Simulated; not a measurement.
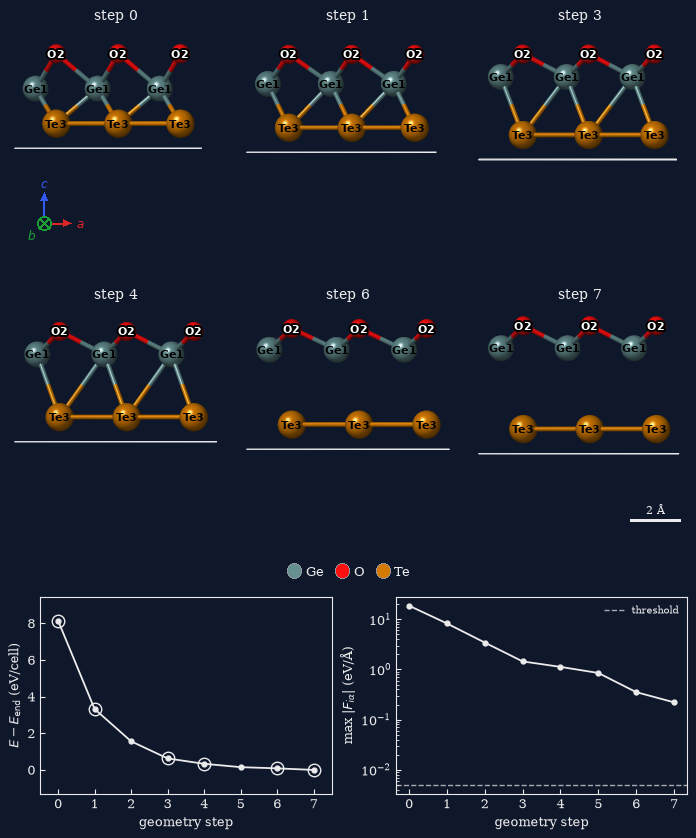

Frames of a relaxation of a slab of composition GeTeO, marked on the history of the run. The picture is a ball-and-stick view of the 3 × 2 repeat of the cell, outlined in the plane, without the vacuum, seen along the b axis.

Computed with an electronic-structure code, DFT, PBE, plane waves, PAW.

The input:
```yaml
crystal:
  lattice:
    - [2.92380924, 0.0, 0.0]
    - [-1.46190462, 2.5320930777, 0.0]
    - [0.0, 0.0, 18.0]
  atoms:
    - { symbol: Ge, position: [0.3333333333, 0.6666666667, 0.5] }
    - { symbol: O, position: [0.6666666667, 0.3333333333, 0.5792984133] }
    - { symbol: Te, position: [0.6666666667, 0.3333333333, 0.4207015867] }
  periodic: [true, true, false]
kpoints:
  mp_grid: { grid: [12, 12, 1] }
hamiltonian:
  xc: pbe
scf:
  occupations: { method: fermi_dirac, width: 0.02 }
relax:
  f_tol: 0.005
  cell: {}
```

Command:
```bash
dft run input.yaml --threads 4 --pin off --max-ram 5529MiB --backend cpu --events-out ev --progress --plain --runs-dir out
```

**What happens along the run?**

The run failed before the relaxation converged. Over 7 geometry steps the energy falls by 8.149 eV per cell of the calculation. Largest force component: 19 eV/Å at the start, 0.22 eV/Å at the end. The largest move relative to the cell and the layer's centre is that of Te3, 1.08 Å along the normal (−c). By element the largest moves are Te 1.08 Å, Ge 0.79 Å, O 0.28 Å. In the plane the drawn cell goes a 8.771 → 9.401 Å (+7.2 %), b 5.848 → 6.268 Å (+7.2 %). Among the contacts that change: Ge1–Te3 2.211 → 3.763 Å, O2–Te3 2.855 → 4.217 Å, Te3–Te3 2.924 → 3.134 Å, Ge1–O2 2.211 → 2.028 Å. Bonds break, among them: Ge1–Te3 (2.21 → 3.76 Å). Bond angles that change, for instance: O2–Ge1–O2 82.8° → 101.2°, Ge1–O2–Ge1 82.8° → 101.2°. The program noted that it reset the height of the cell. Cost: 20 s on 4 threads of Arm Neoverse V2, with other jobs on the host, peak memory 0.51 GiB. From step 0 to 1: Ge1 moves most (0.20 Å), energy −4.823 eV per cell of the calculation. From step 1 to 3: Te3 moves most (0.29 Å), energy −2.698 eV per cell of the calculation. From step 3 to 4: Te3 moves most (0.13 Å), energy −0.293 eV per cell of the calculation. From step 4 to 6: Te3 moves most (0.30 Å), energy −0.248 eV per cell of the calculation. From step 6 to 7: Te3 moves most (0.18 Å), energy −86.6 meV per cell of the calculation.

| step | E − E(0), meV/atom | largest force component, eV/Å |
| --- | --- | --- |
| 0 | 0.00 | 18.6409 |
| 1 | -1607.65 | 8.2664 |
| 2 | -2195.82 | 3.4368 |
| 3 | -2507.05 | 1.4459 |
| 4 | -2604.80 | 1.1247 |
| 5 | -2665.76 | 0.8505 |
| 6 | -2687.62 | 0.3530 |
| 7 | -2716.48 | 0.2212 |
